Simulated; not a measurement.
# CH5ClFGaO: two geometries relaxed, part 2 of 2

Are the two ends of the reaction (exchange4) separate minima, and which lies lower? Each is relaxed from a guess. Meant to form: Ga1–F6, H5–O2; to break: Ga1–O2, H5–F6. The start is a guess near the saddle point, from which both ends are pulled out.

RKS PBE/def2-SVP.

**5. Pulling towards end B**

Springs on the bonds that form and break draw the guess towards this end; the thresholds are loose.

input.yaml reads:

```yaml
crystal:
  periodic: [false, false, false]
  atoms:
    - { symbol: Ga, position_ang: [-0.7095, 0.0722, -0.2688] }
    - { symbol: O, position_ang: [1.0259, 1.2475, -0.9238] }
    - { symbol: C, position_ang: [0.0632, -1.5975, 0.563] }
    - { symbol: Cl, position_ang: [-2.3847, 0.7497, -1.3205] }
    - { symbol: H, position_ang: [0.5826, 1.6389, 0.2028] }
    - { symbol: F, position_ang: [-0.1712, 1.572, 1.1411] }
    - { symbol: H, position_ang: [0.9406, 1.9601, -1.557] }
    - { symbol: H, position_ang: [1.1308, -1.5921, 0.3474] }
    - { symbol: H, position_ang: [-0.0834, -1.5453, 1.6416] }
    - { symbol: H, position_ang: [-0.3944, -2.5056, 0.1741] }
basis:
  gaussian: { orbitals: def2-SVP }
hamiltonian:
  xc: pbe
relax:
  f_tol: 0.15
  max_steps: 25
  restrain:
    - { distance: [0, 5], at: 1.79, k: 30.0 }
    - { distance: [4, 1], at: 0.97, k: 30.0 }
    - { distance: [0, 1], at: 3.18, k: 30.0 }
    - { distance: [4, 5], at: 2.18, k: 30.0 }
```

On the command line:

```bash
dft run input.yaml --threads 2 --pin off --max-ram 3072MiB --backend cpu --events-out ev --progress --plain --runs-dir out
```

Log:

```text
Warning: RAYON_NUM_THREADS=2 ignored (pool sized by the plan → 2); use --threads N
The last accepted step is kept in <dir> (removed where the run ends without a failure and the disk answers)
Engine: dft, aarch64-unknown-linux-gnu
Functional definition: PBE
  parameter kappa = 0.804
  parameter beta = 0.06672455060314922
  exchange = pbe_x(kappa = kappa, mu = beta*pi^2/3)
  correlation = pbe_c(beta = beta)
1289 factors; their error is unknown
mean field evaluation 1: about -70737.5383 eV, gradient 8.4e1 eV
mean field evaluation 2: about -70681.7131 eV, gradient 1.7e2 eV
mean field evaluation 4: about -70750.9131 eV, gradient 1.7e1 eV
mean field evaluation 8: about -70751.4666 eV, gradient 1.5e-1 eV
mean field evaluation 16: about -70751.4064 eV, gradient 3.3e-4 eV
mean field -70751.40640160 eV, -2600.0662282330 hartree, gradient 5.8e-5 eV, S^2 0.000000; 0 other end points of the search recorded, 0 dependent functions left out
the calculation of the forces begins
reference -70751.40644110 eV, -2600.0662296846 hartree; 38, 38 occupied and 79, 79 virtual orbitals, 1289 factors
relax step   1: F+E_penalty+E_count = -70751.40640160 eV  Δ(F+E_penalty+E_count) = +0.000e0 eV  max|allowed force component| = 2.512e0 eV/Å  E_restraint = 31.85500152 eV  max|allowed force component, restraints' pulls added| = 3.166e1 eV/Å  Δτ_max = 0.0000 Å  (27 SCF iters, accepted)
  distance Ga 0 - F 5 = 2.1277 Å
  distance H 4 - O 1 = 1.2724 Å
  distance Ga 0 - O 1 = 2.1959 Å
  distance H 4 - F 5 = 1.2054 Å
these checks for a lower state are left out or cut short: starts, cluster_reference, orbital_swaps, neighbouring_geometries, increment
1289 factors; their error is unknown
mean field -70751.36798877 eV, -2600.0648165877 hartree, gradient 2.0e-5 eV, S^2 0.000000; 0 other end points of the search recorded, 0 dependent functions left out
the calculation of the forces begins
reference -70751.36802855 eV, -2600.0648180497 hartree; 38, 38 occupied and 79, 79 virtual orbitals, 1289 factors
relax step   2: F+E_penalty+E_count = -70751.36798877 eV  Δ(F+E_penalty+E_count) = +3.841e-2 eV  max|allowed force component| = 3.378e0 eV/Å  E_restraint = 14.02050060 eV  max|allowed force component, restraints' pulls added| = 2.128e1 eV/Å  Δτ_max = 0.1942 Å  (34 SCF iters, accepted)
  distance Ga 0 - F 5 = 2.0360 Å
  distance H 4 - O 1 = 1.1345 Å
  distance Ga 0 - O 1 = 2.5456 Å
  distance H 4 - F 5 = 1.5132 Å
these checks for a lower state are left out or cut short: starts, cluster_reference, orbital_swaps, neighbouring_geometries, increment
1289 factors; their error is unknown
mean field evaluation 32: about -70751.5720 eV, gradient 3.7e-4 eV
mean field -70751.57198929 eV, -2600.0723134684 hartree, gradient 1.6e-5 eV, S^2 0.000000; 0 other end points of the search recorded, 0 dependent functions left out
the calculation of the forces begins
reference -70751.57202931 eV, -2600.0723149393 hartree; 38, 38 occupied and 79, 79 virtual orbitals, 1289 factors
relax step   3: F+E_penalty+E_count = -70751.57198929 eV  Δ(F+E_penalty+E_count) = -2.040e-1 eV  max|allowed force component| = 1.906e0 eV/Å  E_restraint = 4.29326037 eV  max|allowed force component, restraints' pulls added| = 8.553e0 eV/Å  Δτ_max = 0.1947 Å  (34 SCF iters, accepted)
  distance Ga 0 - F 5 = 1.9357 Å
  distance H 4 - O 1 = 1.0009 Å
  distance Ga 0 - O 1 = 2.7950 Å
  distance H 4 - F 5 = 1.8397 Å
these checks for a lower state are left out or cut short: starts, cluster_reference, orbital_swaps, neighbouring_geometries, increment
1289 factors; their error is unknown
mean field -70751.51263194 eV, -2600.0701321261 hartree, gradient 1.5e-5 eV, S^2 0.000000; 0 other end points of the search recorded, 0 dependent functions left out
the calculation of the forces begins
reference -70751.51267260 eV, -2600.0701336202 hartree; 38, 38 occupied and 79, 79 virtual orbitals, 1289 factors
relax step   4: F+E_penalty+E_count = -70751.51263194 eV  Δ(F+E_penalty+E_count) = +5.936e-2 eV  max|allowed force component| = 1.705e0 eV/Å  E_restraint = 0.18398061 eV  max|allowed force component, restraints' pulls added| = 3.039e0 eV/Å  Δτ_max = 0.1944 Å  (35 SCF iters, accepted)
  distance Ga 0 - F 5 = 1.8011 Å
  distance H 4 - O 1 = 0.9483 Å
  distance Ga 0 - O 1 = 3.0763 Å
  distance H 4 - F 5 = 2.1498 Å
these checks for a lower state are left out or cut short: starts, cluster_reference, orbital_swaps, neighbouring_geometries, increment
1289 factors; their error is unknown
mean field -70751.64048600 eV, -2600.0748306760 hartree, gradient 8.7e-6 eV, S^2 0.000000; 0 other end points of the search recorded, 0 dependent functions left out
the calculation of the forces begins
reference -70751.64052680 eV, -2600.0748321754 hartree; 38, 38 occupied and 79, 79 virtual orbitals, 1289 factors
relax step   5: F+E_penalty+E_count = -70751.64048600 eV  Δ(F+E_penalty+E_count) = -1.279e-1 eV  max|allowed force component| = 5.955e-1 eV/Å  E_restraint = 0.01303503 eV  max|allowed force component, restraints' pulls added| = 5.660e-1 eV/Å  Δτ_max = 0.1987 Å  (29 SCF iters, accepted)
  distance Ga 0 - F 5 = 1.7970 Å
  distance H 4 - O 1 = 0.9773 Å
  distance Ga 0 - O 1 = 3.1620 Å
  distance H 4 - F 5 = 2.2011 Å
these checks for a lower state are left out or cut short: starts, cluster_reference, orbital_swaps, neighbouring_geometries, increment
1289 factors; their error is unknown
mean field -70751.65620256 eV, -2600.0754082489 hartree, gradient 1.1e-5 eV, S^2 0.000000; 0 other end points of the search recorded, 0 dependent functions left out
the calculation of the forces begins
reference -70751.65624352 eV, -2600.0754097544 hartree; 38, 38 occupied and 79, 79 virtual orbitals, 1289 factors
relax step   6: F+E_penalty+E_count = -70751.65620256 eV  Δ(F+E_penalty+E_count) = -1.572e-2 eV  max|allowed force component| = 7.917e-1 eV/Å  E_restraint = 0.00460521 eV  max|allowed force component, restraints' pulls added| = 4.510e-1 eV/Å  Δτ_max = 0.1619 Å  (29 SCF iters, accepted)
  distance Ga 0 - F 5 = 1.7908 Å
  distance H 4 - O 1 = 0.9763 Å
  distance Ga 0 - O 1 = 3.1649 Å
  distance H 4 - F 5 = 2.1862 Å
these checks for a lower state are left out or cut short: starts, cluster_reference, orbital_swaps, neighbouring_geometries, increment
1289 factors; their error is unknown
mean field -70751.68687768 eV, -2600.0765355389 hartree, gradient 1.1e-5 eV, S^2 0.000000; 0 other end points of the search recorded, 0 dependent functions left out
the calculation of the forces begins
reference -70751.68691857 eV, -2600.0765370416 hartree; 38, 38 occupied and 79, 79 virtual orbitals, 1289 factors
relax step   7: F+E_penalty+E_count = -70751.68687768 eV  Δ(F+E_penalty+E_count) = -3.068e-2 eV  max|allowed force component| = 5.761e-1 eV/Å  E_restraint = 0.01401957 eV  max|allowed force component, restraints' pulls added| = 8.463e-1 eV/Å  Δτ_max = 0.0890 Å  (29 SCF iters, accepted)
  distance Ga 0 - F 5 = 1.7911 Å
  distance H 4 - O 1 = 0.9889 Å
  distance Ga 0 - O 1 = 3.1573 Å
  distance H 4 - F 5 = 2.1721 Å
these checks for a lower state are left out or cut short: starts, cluster_reference, orbital_swaps, neighbouring_geometries, increment
1289 factors; their error is unknown
mean field evaluation 64: about -70751.7288 eV, gradient 3.7e0 eV
mean field -70751.69256626 eV, -2600.0767445902 hartree, gradient 1.5e-5 eV, S^2 0.000000; 0 other end points of the search recorded, 0 dependent functions left out
the calculation of the forces begins
reference -70751.69260714 eV, -2600.0767460926 hartree; 38, 38 occupied and 79, 79 virtual orbitals, 1289 factors
relax step   8: F+E_penalty+E_count = -70751.69256626 eV  Δ(F+E_penalty+E_count) = -5.689e-3 eV  max|allowed force component| = 4.281e-1 eV/Å  E_restraint = 0.00830548 eV  max|allowed force component, restraints' pulls added| = 4.402e-1 eV/Å  Δτ_max = 0.0861 Å  (28 SCF iters, accepted)
  distance Ga 0 - F 5 = 1.7906 Å
  distance H 4 - O 1 = 0.9828 Å
  distance Ga 0 - O 1 = 3.1608 Å
  distance H 4 - F 5 = 2.1754 Å
these checks for a lower state are left out or cut short: starts, cluster_reference, orbital_swaps, neighbouring_geometries, increment
1289 factors; their error is unknown
mean field -70751.69588344 eV, -2600.0768664944 hartree, gradient 1.3e-5 eV, S^2 0.000000; 0 other end points of the search recorded, 0 dependent functions left out
the calculation of the forces begins
reference -70751.69592441 eV, -2600.0768680001 hartree; 38, 38 occupied and 79, 79 virtual orbitals, 1289 factors
relax step   9: F+E_penalty+E_count = -70751.69588344 eV  Δ(F+E_penalty+E_count) = -3.317e-3 eV  max|allowed force component| = 3.175e-1 eV/Å  E_restraint = 0.00414758 eV  max|allowed force component, restraints' pulls added| = 7.863e-2 eV/Å  Δτ_max = 0.0878 Å  (28 SCF iters, accepted)
  distance Ga 0 - F 5 = 1.7901 Å
  distance H 4 - O 1 = 0.9766 Å
  distance Ga 0 - O 1 = 3.1649 Å
  distance H 4 - F 5 = 2.1782 Å
1289 factors; their error is unknown
mean field evaluation 96: about -70751.6959 eV, gradient 7.7e-5 eV
mean field -70751.69588344 eV, -2600.0768664944 hartree, gradient 1.4e-5 eV, S^2 0.000000; 1 other end points of the search recorded, 0 dependent functions left out
the calculation of the forces begins
reference -70751.69592441 eV, -2600.0768680001 hartree; 38, 38 occupied and 79, 79 virtual orbitals, 1289 factors
Total energy: -70751.69592441 eV, -2600.0768680001 hartree
Atom 0 at    -0.892615    -0.010703     0.207697 Å, force     0.310908     0.317484    -0.243689 eV/Å
Atom 1 at     1.476984     1.702383    -1.003382 Å, force    -0.272801    -0.297722    -0.020849 eV/Å
Atom 2 at    -0.069970    -1.720551     0.648211 Å, force    -0.000365    -0.061669    -0.015007 eV/Å
Atom 3 at    -2.360759     0.449952    -1.321906 Å, force     0.067886    -0.034021     0.078630 eV/Å
Atom 4 at     1.099851     2.072201    -0.181895 Å, force    -0.111209     0.056082     0.223656 eV/Å
Atom 5 at    -0.507624     1.459197     1.154042 Å, force     0.021049     0.006873    -0.029965 eV/Å
Atom 6 at     0.949353     2.153655    -1.690168 Å, force     0.008104    -0.011256    -0.004527 eV/Å
Atom 7 at     0.978706    -1.685871     0.291128 Å, force    -0.015562     0.012320     0.001950 eV/Å
Atom 8 at    -0.071587    -1.868179     1.744773 Å, force    -0.008033     0.015898     0.010447 eV/Å
Atom 9 at    -0.602439    -2.552184     0.151400 Å, force     0.000023    -0.003988    -0.000646 eV/Å
Dipole moment:     0.041677    -0.309041     0.061640 e Å
```

Wall time 28 s (2 threads of Arm Neoverse V1, shared host); peak memory 0.18 GiB.

Relaxation path:

| step | energy from step 1 (eV) | largest force component (eV/Å) |
| --- | --- | --- |
| 1 | 0.0000 | 2.5122 |
| 2 | 0.0384 | 3.3777 |
| 3 | -0.1656 | 1.9062 |
| 4 | -0.1062 | 1.7053 |
| 5 | -0.2341 | 0.5955 |
| 6 | -0.2498 | 0.7917 |
| 7 | -0.2805 | 0.5760 |
| 8 | -0.2862 | 0.4281 |
| 9 | -0.2895 | 0.3175 |

Step 1 is the start. Energies and forces in the table leave out the springs, which the log lists apart; the run stops on the force with the springs' pull added.

After: Bond lengths: Ga1–C3 1.948 Å, Ga1–Cl4 2.170 Å, O2–H5 0.977 Å, Ga1–F6 1.790 Å, O2–H7 0.977 Å, C3–H8 1.108 Å, C3–H9 1.106 Å, C3–H10 1.105 Å. Angles: Ga1–C3–H8 107.4°, Ga1–C3–H9 109.9°, Ga1–C3–H10 110.8°, H8–C3–H9 109.0°, H8–C3–H10 109.5°, H9–C3–H10 110.1°, C3–Ga1–Cl4 129.2°, C3–Ga1–F6 120.7°, Cl4–Ga1–F6 110.1°, H5–O2–H7 102.0°.

Pairs that crossed the distance rule for bonds on the way: came closer O2–H5; moved apart Ga1–O2.

**6. End point B**

It starts where the restrained run ended.

input.yaml reads:

```yaml
crystal:
  periodic: [false, false, false]
  atoms:
    - { symbol: Ga, position_ang: [-0.892615, -0.010703, 0.207697] }
    - { symbol: O, position_ang: [1.476984, 1.702383, -1.003382] }
    - { symbol: C, position_ang: [-0.06997, -1.720551, 0.648211] }
    - { symbol: Cl, position_ang: [-2.360759, 0.449952, -1.321906] }
    - { symbol: H, position_ang: [1.099851, 2.072201, -0.181895] }
    - { symbol: F, position_ang: [-0.507624, 1.459197, 1.154042] }
    - { symbol: H, position_ang: [0.949353, 2.153655, -1.690168] }
    - { symbol: H, position_ang: [0.978706, -1.685871, 0.291128] }
    - { symbol: H, position_ang: [-0.071587, -1.868179, 1.744773] }
    - { symbol: H, position_ang: [-0.602439, -2.552184, 0.1514] }
basis:
  gaussian: { orbitals: def2-SVP }
hamiltonian:
  xc: pbe
relax:
  f_tol: 0.03
  max_steps: 50
```

On the command line:

```bash
dft run input.yaml --threads 2 --pin off --max-ram 3072MiB --backend cpu --events-out ev --progress --plain --runs-dir out
```

Log, shortened:

```text
Warning: RAYON_NUM_THREADS=2 ignored (pool sized by the plan → 2); use --threads N
[...]
[... 1 set-up line as earlier in the session ...]
[...]
1289 factors; their error is unknown
[...]
mean field -70751.69583250 eV, -2600.0768646224 hartree, gradient 3.4e-5 eV, S^2 0.000000; 0 other end points of the search recorded, 0 dependent functions left out
[...]
reference -70751.69587376 eV, -2600.0768661388 hartree; 38, 38 occupied and 79, 79 virtual orbitals, 1289 factors
relax step   1: F+E_penalty+E_count = -70751.69583250 eV  Δ(F+E_penalty+E_count) = +0.000e0 eV  max|allowed force component| = 3.173e-1 eV/Å  Δτ_max = 0.0000 Å  (28 SCF iters, accepted)
[...]
relax step   4: F+E_penalty+E_count = -70752.18397088 eV  Δ(F+E_penalty+E_count) = -1.838e-1 eV  max|allowed force component| = 5.286e-1 eV/Å  Δτ_max = 0.1975 Å  (29 SCF iters, accepted)
[...]
relax step   7: F+E_penalty+E_count = -70752.24550002 eV  Δ(F+E_penalty+E_count) = -5.423e-3 eV  max|allowed force component| = 9.536e-2 eV/Å  Δτ_max = 0.0653 Å  (28 SCF iters, accepted)
[...]
relax step  10: F+E_penalty+E_count = -70752.24855912 eV  Δ(F+E_penalty+E_count) = -7.042e-4 eV  max|allowed force component| = 3.159e-2 eV/Å  Δτ_max = 0.0198 Å  (29 SCF iters, accepted)
[...]
relax step  13: F+E_penalty+E_count = -70752.24965490 eV  Δ(F+E_penalty+E_count) = -2.549e-4 eV  max|allowed force component| = 6.208e-2 eV/Å  Δτ_max = 0.0266 Å  (28 SCF iters, accepted)
[...]
relax step  14: F+E_penalty+E_count = -70752.25004447 eV  Δ(F+E_penalty+E_count) = -3.896e-4 eV  max|allowed force component| = 7.467e-2 eV/Å  Δτ_max = 0.0336 Å  (29 SCF iters, accepted)
[...]
relax step  15: F+E_penalty+E_count = -70752.25040308 eV  Δ(F+E_penalty+E_count) = -3.586e-4 eV  max|allowed force component| = 1.170e-1 eV/Å  Δτ_max = 0.0555 Å  (28 SCF iters, accepted)
[...]
1289 factors; their error is unknown
mean field -70752.25083523 eV, -2600.0972605966 hartree, gradient 1.3e-5 eV, S^2 0.000000; 0 other end points of the search recorded, 0 dependent functions left out
```

**7. More of the same log: end point B relaxed**

Output, continued, shortened:

```text
[...]
reference -70752.25087575 eV, -2600.0972620858 hartree; 38, 38 occupied and 79, 79 virtual orbitals, 1289 factors
relax step  16: F+E_penalty+E_count = -70752.25083523 eV  Δ(F+E_penalty+E_count) = -4.321e-4 eV  max|allowed force component| = 1.165e-1 eV/Å  Δτ_max = 0.0306 Å  (29 SCF iters, accepted)
[...]
relax step  18: F+E_penalty+E_count = -70752.25226187 eV  Δ(F+E_penalty+E_count) = -5.970e-4 eV  max|allowed force component| = 1.274e-1 eV/Å  Δτ_max = 0.0632 Å  (28 SCF iters, accepted)
[...]
relax step  20: F+E_penalty+E_count = -70752.25367257 eV  Δ(F+E_penalty+E_count) = -8.424e-4 eV  max|allowed force component| = 2.960e-2 eV/Å  Δτ_max = 0.0356 Å  (29 SCF iters, accepted)
[...]
relax step  22: F+E_penalty+E_count = -70752.25451574 eV  Δ(F+E_penalty+E_count) = -3.816e-4 eV  max|allowed force component| = 4.973e-2 eV/Å  Δτ_max = 0.0423 Å  (28 SCF iters, accepted)
[...]
Atom 0 at    -0.489342     0.221863     0.168991 Å, force    -0.005035     0.005086     0.001381 eV/Å
Atom 1 at     0.961917     1.273455    -1.007711 Å, force     0.000358     0.009838     0.006459 eV/Å
Atom 2 at     0.036908    -1.609420     0.603385 Å, force    -0.003486    -0.011330     0.002479 eV/Å
Atom 3 at    -2.142656     0.779253    -1.174406 Å, force     0.002124    -0.003153     0.000739 eV/Å
Atom 4 at     1.012298     1.967921    -0.304102 Å, force    -0.002442    -0.009246    -0.008648 eV/Å
Atom 5 at    -0.163593     1.577175     1.325559 Å, force     0.003778    -0.003790    -0.002160 eV/Å
Atom 6 at     0.378174     1.670374    -1.692229 Å, force     0.000882    -0.003832     0.005340 eV/Å
Atom 7 at     1.082323    -1.618527     0.968810 Å, force    -0.015383    -0.002930    -0.006350 eV/Å
Atom 8 at    -0.624846    -2.003084     1.400301 Å, force     0.013855     0.008149    -0.018567 eV/Å
Atom 9 at    -0.051284    -2.259111    -0.288698 Å, force     0.005351     0.011207     0.019326 eV/Å
Dipole moment:     0.455975    -0.074397    -0.243372 e Å
```

Run time: 69 s. Hardware: 2 threads of Arm Neoverse V1, shared host; peak memory 0.18 GiB.

The steps of the relaxation:

| step | energy from step 1 (eV) | largest force component (eV/Å) |
| --- | --- | --- |
| 1 | 0.0000 | 0.3173 |
| 2 | -0.1260 | 0.8494 |
| 3 | -0.3044 | 1.0096 |
| 4 | -0.4881 | 0.5286 |
| 5 | -0.5241 | 0.6959 |
| 6 | -0.5442 | 0.2984 |
| 7 | -0.5497 | 0.0954 |
| 8 | -0.5510 | 0.0584 |
| 9 | -0.5520 | 0.0471 |
| 10 | -0.5527 | 0.0316 |
| 11 | -0.5532 | 0.0281 |
| 12 | -0.5536 | 0.0506 |
| 13 | -0.5538 | 0.0621 |
| 14 | -0.5542 | 0.0747 |
| 15 | -0.5546 | 0.1170 |
| 16 | -0.5550 | 0.1165 |
| 17 | -0.5558 | 0.1043 |
| 18 | -0.5564 | 0.1274 |
| 19 | -0.5570 | 0.1011 |
| 20 | -0.5578 | 0.0296 |
| 21 | -0.5583 | 0.0549 |
| 22 | -0.5587 | 0.0497 |
| 23 | -0.5590 | 0.0502 |
| 24 | -0.5592 | 0.0481 |
| 25 | -0.5594 | 0.0193 |

Step 1 is the start.

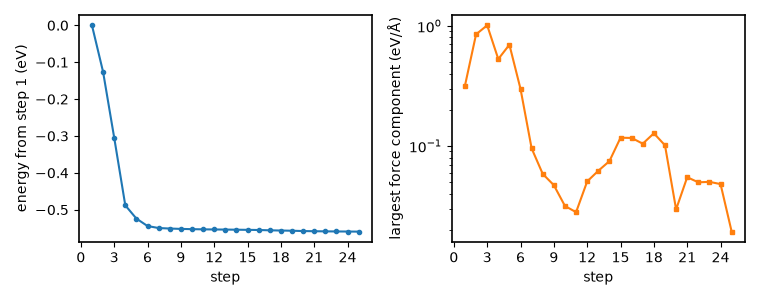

Energy and largest force along the relaxation.

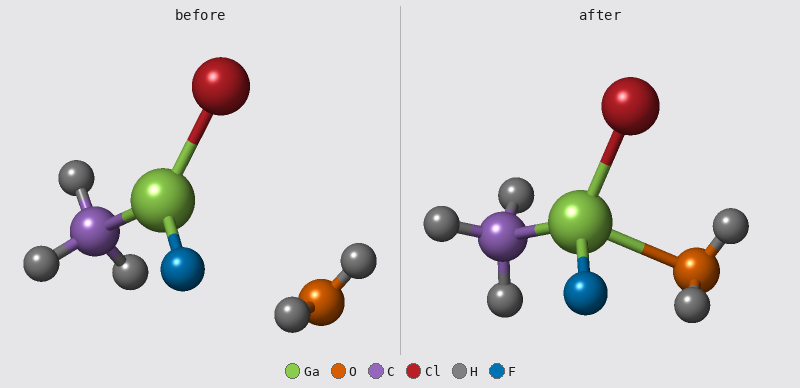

Before and after, at one scale.

After: Bond lengths: Ga1–O2 2.144 Å, Ga1–C3 1.954 Å, Ga1–Cl4 2.202 Å, O2–H5 0.990 Å, Ga1–F6 1.811 Å, O2–H7 0.983 Å, C3–H8 1.107 Å, C3–H9 1.108 Å, C3–H10 1.107 Å. Angles (14 of 15 angles, heavy atoms first): O2–Ga1–C3 113.5°, O2–Ga1–Cl4 92.8°, O2–Ga1–F6 82.1°, C3–Ga1–Cl4 125.1°, C3–Ga1–F6 120.7°, Cl4–Ga1–F6 109.6°, Ga1–O2–H5 89.3°, Ga1–O2–H7 100.3°, Ga1–C3–H8 109.6°, Ga1–C3–H9 109.4°, Ga1–C3–H10 110.4°, H5–O2–H7 104.0°, H8–C3–H9 108.9°, H8–C3–H10 109.6°.

Pairs that crossed the distance rule for bonds on the way: came closer Ga1–O2.

**8. What came out**

What follows sums up all 2 parts.

| quantity | value |
| --- | --- |
| end A | 24 moves, 0.994 eV lower |
| end B | 24 moves, 0.559 eV lower |
| largest difference between the ends | 0.02 Å |
| end B relative to end A | -0.000 eV |

Both starts fell into the same minimum (no atom differs by more than 0.02 Å), so from this start no second minimum was found and no band was run; another arrangement could still be one.
